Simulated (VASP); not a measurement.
# Driving VASP from ASE on LaC2

Do ASE scripts that read LaC2 from different structure formats give one answer, and do several routes find one equilibrium volume? All runs use PBEsol. Left out of this account: 1 further run (fields: a reference on another mesh). The start is a cell from a database of measured crystal structures.

Program: VASP 6.6.1. Level of theory: PBEsol; plane waves and PAW (La, C). Results are calculated unless marked as measured.

## Step 1: Set-up

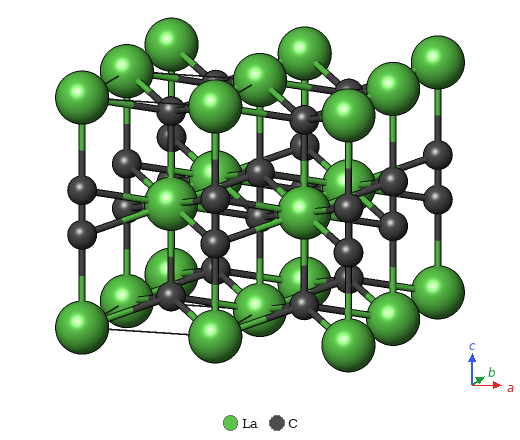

Start, viewed slightly off an axis; lanthanum green, carbon dark grey. 2×2×1 cells are drawn. This picture shows the conventional cell, with its axes. Some periodic images of atoms are drawn too.

Structure file:

```xyz
3
Lattice="-1.9670 1.9670 3.2860 1.9670 -1.9670 3.2860 1.9670 1.9670 -3.2860" Properties=species:S:1:pos:R:3 pbc="T T T"
La    0.0000    0.0000    0.0000
C     0.0000    0.0000    2.6485
C     0.0000    0.0000    3.9235
```

## Step 2: A single point (PBEsol, through ASE)

A single point through ASE, with the structure typed into the script.

run.py reads:

```python
import numpy as np
from ase.calculators.vasp import Vasp
from ase import Atoms
from ase.dft.bandgap import bandgap

atoms = Atoms(['La', 'C', 'C'],
              cell=[[-1.967, 1.967, 3.286], [1.967, -1.967, 3.286], [1.967, 1.967, -3.286]],
              scaled_positions=[[0.0, 0.0, 0.0], [0.403, 0.403, 0.0], [0.597, 0.597, 0.0]],
              pbc=True)

calc = Vasp(
    xc='pbesol',
    pp='PBE',
    prec='Accurate',
    encut=520,
    ediff=1e-06,
    nelm=100,
    ismear=-1,
    sigma=0.05,
    lreal=False,
    algo='Normal',
    nbands=15,
    lasph=True,
    lorbit=11,
    lwave=False,
    lcharg=False,
    kpar=4,
    isif=2,
    pp_version='64',
    setups={'La': '', 'C': ''},
    kpts=(11, 11, 11),
    gamma=True,
    txt='vasp.out',
)
atoms.calc = calc

print("energy (eV):", round(atoms.get_potential_energy(), 6))
print("Fermi level (eV):", round(calc.get_fermi_level(), 4))
print("forces (eV/A):")
print(np.round(atoms.get_forces(), 4))
print("stress (GPa, Voigt, tension positive):", np.round(atoms.get_stress() * 160.21766, 3))
gap, p1, p2 = bandgap(calc, direct=False)
print("gap on the mesh (eV):", round(gap, 4))
```

The projector-augmented-wave data sets are La and C (PBE family, release 64).

Started as:

```
$ export ASE_VASP_COMMAND="mpirun -np 4 vasp_std"
$ python run.py
```

Output:

```text
energy (eV): -24.998397
Fermi level (eV): 7.2559
forces (eV/A):
[[-0.     -0.      0.    ]
 [ 0.      0.     -1.4465]
 [-0.     -0.      1.4465]]
stress (GPa, Voigt, tension positive): [ 2.619  2.619 -2.175  0.    -0.    -0.   ]
gap on the mesh (eV): 0.0
```

Run time: 41 s. Hardware: 4 MPI ranks of AMD EPYC 7R43, shared host; peak memory 0.96 GiB; 2.6 min of CPU time.

The logs omit lines about the potential files and the build; timing stands in the text.

ASE turned this into the INCAR:

```
ENCUT = 520.000000
SIGMA = 0.050000
EDIFF = 1.00e-06
ALGO = Normal
GGA = PS
PREC = Accurate
ISIF = 2
ISMEAR = -1
KPAR = 4
LORBIT = 11
NBANDS = 15
NELM = 100
LASPH = .TRUE.
LCHARG = .FALSE.
LWAVE = .FALSE.
LREAL = .FALSE.
```

ASE turned this into the KPOINTS:

```
KPOINTS created by Atomic Simulation Environment
0
Gamma
11 11 11
0 0 0
```

vasp.out:

```text
[banner, memory and clock lines left out]
running    4 mpi-ranks, on    1 nodes
 distrk:  each k-point on    1 cores,    4 groups
 distr:  one band on    1 cores,    1 groups

 POSCAR found type information on POSCAR LaC
 POSCAR found :  2 types and       3 ions
|                                                                             |
|               ----> ADVICE to this user running VASP <----                  |
|                                                                             |
|     You enforced a specific xc type in the INCAR file but a different       |
|     [... a line on the potential file left out ...]
|     I HOPE YOU KNOW WHAT YOU ARE DOING!                                     |
|                                                                             |

 LDA part: xc-table for (Slater+PW92), standard interpolation
 POSCAR, INCAR and KPOINTS ok, starting setup
 FFT: planning ... GRIDC
 FFT: planning ... GRID_SOFT
 FFT: planning ... GRID
 WAVECAR not read
 entering main loop
       N       E                     dE             d eps       ncg     rms          rms(c)
DAV:   1     0.160302575521E+03    0.16030E+03   -0.71358E+03  3828   0.168E+03
DAV:   2    -0.246159705460E+01   -0.16276E+03   -0.15619E+03  5419   0.255E+02
DAV:   3    -0.264474365847E+02   -0.23986E+02   -0.22574E+02  6273   0.124E+02
DAV:   4    -0.275520661040E+02   -0.11046E+01   -0.10987E+01  5931   0.271E+01
DAV:   5    -0.276233495715E+02   -0.71283E-01   -0.71182E-01  5899   0.597E+00    0.825E+00
DAV:   6    -0.250816766828E+02    0.25417E+01   -0.99740E+00  5919   0.185E+01    0.383E+00
DAV:   7    -0.250184100047E+02    0.63267E-01   -0.11118E+00  6020   0.682E+00    0.205E+00
DAV:   8    -0.250066298963E+02    0.11780E-01   -0.22395E-01  6738   0.462E+00    0.468E-01
DAV:   9    -0.250020308669E+02    0.45990E-02   -0.35629E-02  6575   0.148E+00    0.165E-01
DAV:  10    -0.250023824043E+02   -0.35154E-03   -0.36736E-03  6005   0.598E-01    0.611E-02
DAV:  11    -0.250025220164E+02   -0.13961E-03   -0.41418E-04  6189   0.151E-01    0.386E-02
DAV:  12    -0.250025750832E+02   -0.53067E-04   -0.25888E-04  5959   0.125E-01    0.130E-02
DAV:  13    -0.250025815185E+02   -0.64353E-05   -0.41842E-05  6700   0.478E-02    0.627E-03
DAV:  14    -0.250025819756E+02   -0.45713E-06   -0.75114E-06  5808   0.192E-02
   1 F= -.25002582E+02 E0= -.24998397E+02  d E =-.836951E-02
```

From OUTCAR (step 2):

```text
ion  position               nearest neighbor table
   1  0.000  0.000  0.000-   2 2.65   3 2.65   3 2.85   2 2.85   3 2.85   3 2.85   3 2.85   2 2.85
                             2 2.85   2 2.85
   2  0.403  0.403  0.000-   3 1.27   1 2.65   1 2.85   1 2.85   1 2.85   1 2.85
   3  0.597  0.597  0.000-   2 1.27   1 2.65   1 2.85   1 2.85   1 2.85   1 2.85

  LATTYP: Found a body centered tetragonal cell.
 ALAT       =     3.9340000000
 C/A-ratio  =     1.6705643111

 Subroutine GETGRP returns: Found 16 space group operations
 (whereof 16 operations were pure point group operations)

The static configuration has the point symmetry D_4h.

 Found    126 irreducible k-points:

   k-points           NKPTS =    126   k-points in BZ     NKDIM =    126   number of bands    NBANDS=     15

   dimension x,y,z NGX =    32 NGY =   32 NGZ =   32
   dimension x,y,z NGXF=    64 NGYF=   64 NGZF=   64

   ENCUT  =  520.0 eV  38.22 Ry    6.18 a.u.   8.01  8.01  8.01*2*pi/ulx,y,z

   NELECT =      19.0000    total number of electrons

 k-points in reciprocal lattice and weights: KPOINTS created by Atomic Simulation Env
   0.00000000  0.00000000  0.00000000       0.001
   0.09090909  0.00000000 -0.00000000       0.006
   0.18181818 -0.00000000  0.00000000       0.006
   0.27272727 -0.00000000  0.00000000       0.006
   0.36363636  0.00000000 -0.00000000       0.006
   0.45454545  0.00000000 -0.00000000       0.006
   0.09090909  0.09090909  0.00000000       0.006
   0.18181818  0.09090909 -0.00000000       0.012
   0.27272727  0.09090909 -0.00000000       0.012
[...]
-0.45454545  0.45454545  0.45454545       0.003
  -0.45454545 -0.45454545  0.45454545       0.002

 average (electrostatic) potential at core
       1 -96.5205       2 -47.4273       3 -47.4273

 E-fermi :   7.2559

 k-point     1 :       0.0000    0.0000    0.0000
  band No.  band energies     occupation
    ...
      7       2.4012      2.00000
      8       3.9343      2.00000
      9       3.9343      2.00000
     10       7.1587      1.74960
     11       7.1587      1.74960
     12       7.7131      0.00021
     13       9.1887      0.00000
     14       9.8120      0.00000
     15       9.8283      0.00000

 k-point     2 :       0.0909    0.0000   -0.0000
  band No.  band energies     occupation
    ...
      7       2.8591      2.00000
      8       3.7949      2.00000
      9       3.7989      2.00000
     10       7.1825      1.62559
     11       7.2718      0.84249
     12       7.8367      0.00002
     13       9.2952      0.00000
     14       9.8321      0.00000
     15       9.8359      0.00000

 k-point     3 :       0.1818   -0.0000    0.0000
  band No.  band energies     occupation
    ...
      6       1.4848      2.00000
      7       3.0869      2.00000
      8       3.4581      2.00000
      9       3.7211      2.00000
     10       7.2951      0.62692
     11       7.5875      0.00263
     12       8.1984      0.00000
     13       9.5067      0.00000
     14       9.8081      0.00000
     15       9.8518      0.00000

  Total       -0.8312619     -0.8312619      0.6902332      0.0000000      0.0000000      0.0000000
  in kB      -26.1885932    -26.1885932     21.7455381      0.0000000      0.0000000      0.0000000
  external PRESSURE =     -10.2105494 kB  Pullay stress =       0.0000000 kB

  energy-cutoff  :      520.00
  volume of cell :       50.86
      direct lattice vectors                 reciprocal lattice vectors
    -1.967000000  1.967000000  3.286000000     0.000000000  0.254194204  0.152160682
     1.967000000 -1.967000000  3.286000000     0.254194204  0.000000000  0.152160682
     1.967000000  1.967000000 -3.286000000     0.254194204  0.254194204  0.000000000

 POSITION                                       TOTAL-FORCE (eV/Angst)
 -----------------------------------------------------------------------------------
      0.00000      0.00000      0.00000        -0.000000     -0.000000      0.000000
      0.00000      0.00000      2.64852         0.000000      0.000000     -1.446504
      0.00000      0.00000      3.92348        -0.000000     -0.000000      1.446504
 -----------------------------------------------------------------------------------
    total drift:                               -0.000000     -0.000000     -0.000000

  FREE ENERGIE OF THE ION-ELECTRON SYSTEM (eV)
  ---------------------------------------------------
  free  energy   TOTEN  =       -25.0025819756 eV

  energy  without entropy=      -24.9942124643  energy(sigma->0) =      -24.99839722

 total charge
# of ion       s       p       d       f       tot
--------------------------------------------------
    1        2.023   5.666   0.651   0.157   8.497
    2        0.919   1.585   0.000   0.000   2.504
    3        0.919   1.585   0.000   0.000   2.504
--------------------------------------------------
tot          3.861   8.836   0.651   0.157  13.505

[... 3 further parts left out ...]
```

This run has no spin polarisation. Its electron count is odd, so without a moment it is a metal by construction. The PAW data sets were made with PBE, which is usual practice but a small mismatch for other functionals.

Numbers from this step:

| Item | Value |
| --- | --- |
| SCF cycles | 14 |
| electrons | 19 |
| bands | 15 |
| irreducible k-points | 126 |
| symmetry operations | 16 |
| free energy (TOTEN) | -25.00 eV |
| energy at zero smearing | -25.00 eV |
| Fermi energy | 7.256 eV |
| pressure | -1.021 GPa |
| metallic | yes |

Force by atom:

```tsv
atom	x (eV/Å)	y (eV/Å)	z (eV/Å)	size
La1	0.00	0.00	0.00	0.00
C2	0.00	0.00	-1.45	1.45
C3	0.00	0.00	1.45	1.45
```

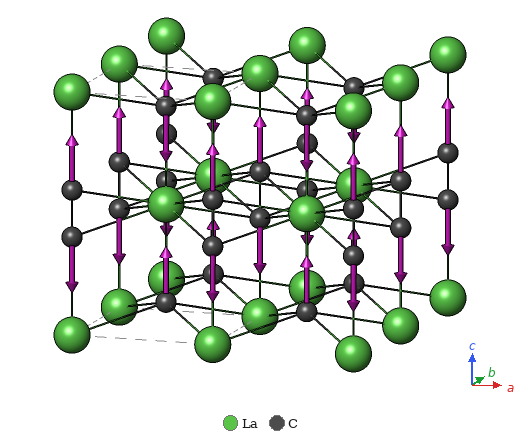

Force as arrows, the longest 1.45 eV/Å. 2×2×1 conventional cells are drawn. Some periodic images of atoms are drawn too.

The pressure is -1.02 GPa and the largest force 1.447 eV/Å, so the cell is not at a minimum at these settings.

## Step 3: Total energy, forces and stress (PBEsol, through ASE)

System of this step: LaC2. Symmetry: I4/mmm, No. 139, tetragonal system. Conventional cell: a = 3.934 Å, b = 3.934 Å, c = 6.572 Å, α = 90.00°, β = 90.00°, γ = 90.00°. Nearest to La lie 10 C at 2.65 to 2.85 Å. C has 1 C at 1.27 Å and 5 La at 2.65 to 2.85 Å nearest. Farther neighbours are not listed.

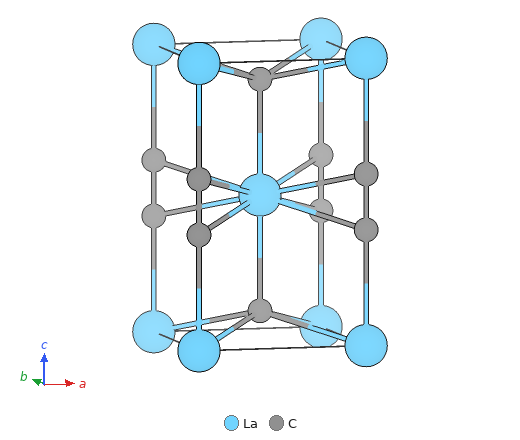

The cell of this step (lanthanum blue, carbon grey). Some periodic images of atoms are drawn too.

The single point through ASE, with the structure read from a CIF with its space group. The file expands to the conventional cell of 6 atoms, on a 5×5×3 mesh.

run.py, as its differences from that of step 2:

```diff
@@ -2,9 +2,6 @@
 from ase.calculators.vasp import Vasp
-from ase import Atoms
+from ase.io import read
 from ase.dft.bandgap import bandgap
 
-atoms = Atoms(['La', 'C', 'C'],
-              cell=[[-1.967, 1.967, 3.286], [1.967, -1.967, 3.286], [1.967, 1.967, -3.286]],
-              scaled_positions=[[0.0, 0.0, 0.0], [0.403, 0.403, 0.0], [0.597, 0.597, 0.0]],
-              pbc=True)
+atoms = read('LaC2.cif')
 
@@ -21,3 +18,3 @@
     algo='Normal',
-    nbands=15,
+    nbands=25,
     lasph=True,
@@ -30,3 +27,3 @@
     setups={'La': '', 'C': ''},
-    kpts=(11, 11, 11),
+    kpts=(5, 5, 3),
     gamma=True,
```

LaC2.cif reads:

```cif
data_LaC2
_cell_length_a 3.93400000
_cell_length_b 3.93400000
_cell_length_c 6.57200000
_cell_angle_alpha 90.00000000
_cell_angle_beta 90.00000000
_cell_angle_gamma 90.00000000
_space_group_name_H-M_alt 'I4/mmm'
_space_group_name_Hall '-I 4 2'
_space_group_IT_number 139
loop_
_space_group_symop_operation_xyz
'x,y,z'
'-x,-y,-z'
'-y,x,z'
'y,-x,-z'
'-x,-y,z'
'x,y,-z'
'y,-x,z'
'-y,x,-z'
'x,-y,-z'
'-x,y,z'
'-y,-x,-z'
'y,x,z'
'-x,y,-z'
'x,-y,z'
'y,x,-z'
'-y,-x,z'
'x+1/2,y+1/2,z+1/2'
'-x+1/2,-y+1/2,-z+1/2'
'-y+1/2,x+1/2,z+1/2'
'y+1/2,-x+1/2,-z+1/2'
'-x+1/2,-y+1/2,z+1/2'
'x+1/2,y+1/2,-z+1/2'
'y+1/2,-x+1/2,z+1/2'
'-y+1/2,x+1/2,-z+1/2'
'x+1/2,-y+1/2,-z+1/2'
'-x+1/2,y+1/2,z+1/2'
'-y+1/2,-x+1/2,-z+1/2'
'y+1/2,x+1/2,z+1/2'
'-x+1/2,y+1/2,-z+1/2'
'x+1/2,-y+1/2,z+1/2'
'y+1/2,x+1/2,-z+1/2'
'-y+1/2,-x+1/2,z+1/2'
loop_
_atom_site_label
_atom_site_type_symbol
_atom_site_symmetry_multiplicity
_atom_site_Wyckoff_symbol
_atom_site_fract_x
_atom_site_fract_y
_atom_site_fract_z
_atom_site_occupancy
La1 La 2 a 0.0000000000 0.0000000000 0.0000000000 1
C1 C 4 e 0.0000000000 0.0000000000 0.4030000000 1
```

Output:

```text
energy (eV): -50.027127
Fermi level (eV): 7.1679
forces (eV/A):
[[ 0.     -0.     -0.    ]
 [-0.     -0.     -0.    ]
 [ 0.      0.     -1.5454]
 [-0.      0.      1.5454]
 [-0.      0.     -1.5454]
 [ 0.     -0.      1.5454]]
stress (GPa, Voigt, tension positive): [ 2.903  2.903 -2.632  0.    -0.    -0.   ]
gap on the mesh (eV): 0.0
```

Run time: 20 s. Hardware: 4 MPI ranks; peak memory 0.73 GiB.

The INCAR that ASE wrote:

```
ENCUT = 520.000000
SIGMA = 0.050000
EDIFF = 1.00e-06
ALGO = Normal
GGA = PS
PREC = Accurate
ISIF = 2
ISMEAR = -1
KPAR = 4
LORBIT = 11
NBANDS = 25
NELM = 100
LASPH = .TRUE.
LCHARG = .FALSE.
LWAVE = .FALSE.
LREAL = .FALSE.
```

The KPOINTS that ASE wrote:

```
KPOINTS created by Atomic Simulation Environment
0
Gamma
5 5 3
0 0 0
```

vasp.out:

```text
[banner, memory and clock lines left out]
running    4 mpi-ranks, on    1 nodes
 distrk:  each k-point on    1 cores,    4 groups
 distr:  one band on    1 cores,    1 groups

 POSCAR found type information on POSCAR LaC
 POSCAR found :  2 types and       6 ions
 [... a notice as in an earlier step ...]

 LDA part: xc-table for (Slater+PW92), standard interpolation
 POSCAR, INCAR and KPOINTS ok, starting setup
 FFT: planning ... GRIDC
 FFT: planning ... GRID_SOFT
 FFT: planning ... GRID
 WAVECAR not read
 entering main loop
       N       E                     dE             d eps       ncg     rms          rms(c)
DAV:   1     0.406218485886E+03    0.40622E+03   -0.14042E+04   600   0.207E+03
DAV:   2     0.435855632619E+02   -0.36263E+03   -0.35515E+03   872   0.356E+02
DAV:   3    -0.456592011615E+02   -0.89245E+02   -0.87949E+02  1097   0.183E+02
DAV:   4    -0.547718390787E+02   -0.91126E+01   -0.90831E+01  1085   0.634E+01
DAV:   5    -0.552202051446E+02   -0.44837E+00   -0.44806E+00  1040   0.150E+01    0.117E+01
DAV:   6    -0.501301788651E+02    0.50900E+01   -0.20108E+01   936   0.236E+01    0.557E+00
DAV:   7    -0.500589288468E+02    0.71250E-01   -0.34015E+00  1015   0.116E+01    0.282E+00
DAV:   8    -0.500483820276E+02    0.10547E-01   -0.71584E-01  1071   0.735E+00    0.827E-01
DAV:   9    -0.500309646966E+02    0.17417E-01   -0.14595E-01  1040   0.263E+00    0.194E-01
DAV:  10    -0.500318661647E+02   -0.90147E-03   -0.14264E-02  1056   0.969E-01    0.783E-02
DAV:  11    -0.500320552001E+02   -0.18904E-03   -0.12228E-03  1056   0.258E-01    0.409E-02
DAV:  12    -0.500320728669E+02   -0.17667E-04   -0.36901E-04  1120   0.147E-01    0.142E-02
DAV:  13    -0.500320708886E+02    0.19783E-05   -0.48399E-05  1040   0.518E-02    0.502E-03
DAV:  14    -0.500320711853E+02   -0.29664E-06   -0.67097E-06   968   0.223E-02
   1 F= -.50032071E+02 E0= -.50027127E+02  d E =-.988802E-02
```

From OUTCAR (step 3):

```text
  LATTYP: Found a simple tetragonal cell.
 ALAT       =     3.9340000000
 C/A-ratio  =     1.6705643111

The static configuration has the point symmetry D_4h.

 Found     12 irreducible k-points:

   k-points           NKPTS =     12   k-points in BZ     NKDIM =     12   number of bands    NBANDS=     25

   dimension x,y,z NGX =    30 NGY =   30 NGZ =   50
   dimension x,y,z NGXF=    60 NGYF=   60 NGZF=  100

   ENCUT  =  520.0 eV  38.22 Ry    6.18 a.u.   7.31  7.31 12.22*2*pi/ulx,y,z

   NELECT =      38.0000    total number of electrons

 E-fermi :   7.1679

 k-point     1 :       0.0000    0.0000    0.0000
  band No.  band energies     occupation
    ...
     17       3.9434      2.00000
     18       4.5432      2.00000
     19       6.4463      2.00000
     20       7.1670      1.00912
     21       7.1670      1.00912
     22       7.7017      0.00005
     23       9.1834      0.00000
     24       9.6115      0.00000
     25       9.6534      0.00000

 k-point     2 :       0.2000    0.0000    0.0000
  band No.  band energies     occupation
    ...
     15       3.3266      2.00000
     16       3.4215      2.00000
     17       3.4927      2.00000
     18       4.4424      2.00000
     19       7.1017      1.58006
     20       7.3450      0.05625
     21       7.4234      0.01201
     22       8.3966      0.00000
     23       9.3456      0.00000
     24       9.4121      0.00000
    ...

  Total       -1.8428391     -1.8428391      1.6707426      0.0000000      0.0000000      0.0000000
  in kB      -29.0289768    -29.0289768     26.3180599      0.0000000      0.0000000      0.0000000
  external PRESSURE =     -10.5799646 kB  Pullay stress =       0.0000000 kB

  energy-cutoff  :      520.00
  volume of cell :      101.71
      direct lattice vectors                 reciprocal lattice vectors
     3.934000000  0.000000000  0.000000000     0.254194204  0.000000000  0.000000000
     0.000000000  3.934000000  0.000000000     0.000000000  0.254194204  0.000000000
     0.000000000  0.000000000  6.572000000     0.000000000  0.000000000  0.152160682

 POSITION                                       TOTAL-FORCE (eV/Angst)
 -----------------------------------------------------------------------------------
      0.00000      0.00000      0.00000         0.000000     -0.000000     -0.000000
      1.96700      1.96700      3.28600        -0.000000     -0.000000     -0.000000
      0.00000      0.00000      2.64852         0.000000      0.000000     -1.545447
      0.00000      0.00000      3.92348        -0.000000      0.000000      1.545447
      1.96700      1.96700      5.93452        -0.000000      0.000000     -1.545447
      1.96700      1.96700      0.63748         0.000000     -0.000000      1.545447
 -----------------------------------------------------------------------------------
    total drift:                                0.000000      0.000000      0.000000

  FREE ENERGIE OF THE ION-ELECTRON SYSTEM (eV)
  ---------------------------------------------------
  free  energy   TOTEN  =       -50.0320711853 eV

  energy  without entropy=      -50.0221831603  energy(sigma->0) =      -50.02712717

 total charge
# of ion       s       p       d       f       tot
--------------------------------------------------
    1        2.023   5.666   0.644   0.161   8.494
    2        2.023   5.666   0.644   0.161   8.494
    3        0.919   1.586   0.000   0.000   2.505
    4        0.919   1.586   0.000   0.000   2.505
    5        0.919   1.586   0.000   0.000   2.505
    6        0.919   1.586   0.000   0.000   2.505
--------------------------------------------------
tot          7.722  17.677   1.287   0.321  27.007

[... 1 part as in an earlier step ...]

[... 7 further parts left out ...]
```

The k-mesh is coarse for a metal.

This step gave:

- electrons: 38
- bands: 25
- irreducible k-points: 12
- free energy (TOTEN): -50.0321 eV
- energy at zero smearing: -50.0271 eV
- Fermi energy: 7.168 eV
- pressure: -1.058 GPa

Force by atom:

```tsv
atom	x (eV/Å)	y (eV/Å)	z (eV/Å)	size
La1	0.00	0.00	0.00	0.00
La2	0.00	0.00	0.00	0.00
C3	0.00	0.00	-1.55	1.55
C4	0.00	0.00	1.55	1.55
C5	0.00	0.00	-1.55	1.55
C6	0.00	0.00	1.55	1.55
```

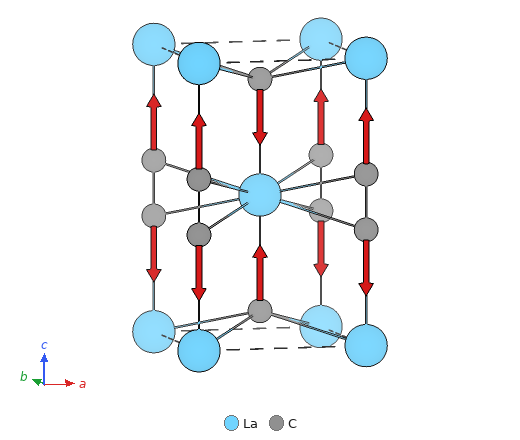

Force as arrows, the longest 1.55 eV/Å. Some periodic images of atoms are drawn too.

The energy lies -5.06 meV an atom from the first script, since this cell and mesh sample the zone at other points.

[end of part 1 of 3]

[Lines on the potential files, build, host, timing and source positions are cut from VASP's logs without a mark.]

[Logs are printed without paths, hosts, clocks, repeated set-up lines and the standing remarks that a program may print on its own settings, such as how far it seeks lower states.]

[Hosts, paths, dates, database ids (printed as entryN), source tags and the programs' standing remarks are cut or masked in the printed files.]

[A measured line is paired with the nearest computed mode of its activity, which favours agreement.]

[In band tables of VASP the shares of atoms and orbitals are scaled to a sum of 1 inside the atoms' spheres.]
